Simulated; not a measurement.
**SiH4S (SMILES [H][Si]([H])([H])S): methods side by side**

SiH4S has 6 atoms, charge 0, and is taken as a singlet. As SMILES, `[H][Si]([H])([H])S`. The coordinates come from a GFN2-xTB relaxation.

```xyz
6

Si    0.2012   -0.0145   -0.5446
S     0.2537    0.0198    1.6015
H    -1.0568    0.0599    1.7952
H     1.6060   -0.0207   -0.9100
H    -0.5032    1.1806   -0.9902
H    -0.5009   -1.2251   -0.9520
```

Quantity: the energy change with the Si1–H6 bond stretched from 1.458 to 1.822 Å, in eV. The values are calculated.

| level | kind | program | value (eV) | less FCI/STO-3G | CPU time (all runs) |
| --- | --- | --- | --- | --- | --- |
| HF/STO-3G (restricted) | Hartree–Fock | unnamed code | 1.49 | +0.41 | 0.24 s |
| BLYP/STO-3G (restricted) | GGA | unnamed code | 0.97 | -0.11 | 2.6 s |
| revPBE/STO-3G (restricted) | GGA | unnamed code | 0.97 | -0.11 | 2.6 s |
| PBE0/STO-3G (restricted) | global hybrid | unnamed code | 1.15 | +0.07 | 2.6 s |
| r2SCAN0/STO-3G (restricted) | hybrid meta-GGA | unnamed code | 1.22 | +0.14 | 6.1 s |
| wB97X/STO-3G (restricted) | range-separated hybrid | unnamed code | 1.22 | +0.14 | 11 s |
| RPA@PBE/STO-3G (restricted) | RPA | unnamed code | 1.05 | -0.03 | 3.9 s |
| MP2/STO-3G (restricted) | perturbation theory | unnamed code | 1.26 | +0.18 | 0.27 s |
| FCI/STO-3G | exact in the basis | unnamed code | 1.08 | 0.00 | 4.9 s |

FCI/STO-3G is exact within its basis and frozen core, so for wave-function methods in that basis the difference is their error; functionals converge differently with the basis, so for them it is only a difference. The first shape isn't each level's own minimum. The values span 0.97 to 1.49 eV. All rows use very small basis sets, so even the best lies far from the true value. Times are those of the runs behind each value, whatever else they computed, on shared processors: orders of magnitude only.

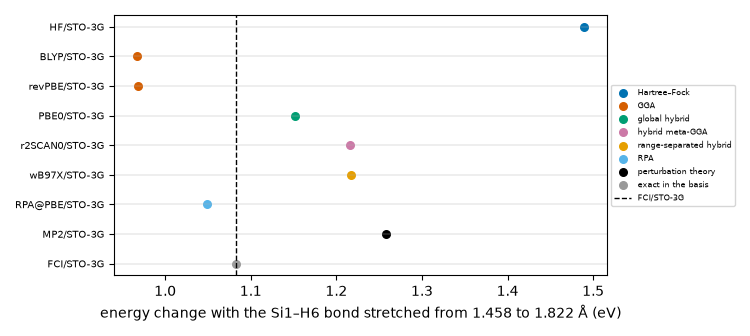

The values of the table, level by level.

Hardware for the timed run behind this: one thread of Arm Neoverse V1. The host was shared, and the program was a development build.
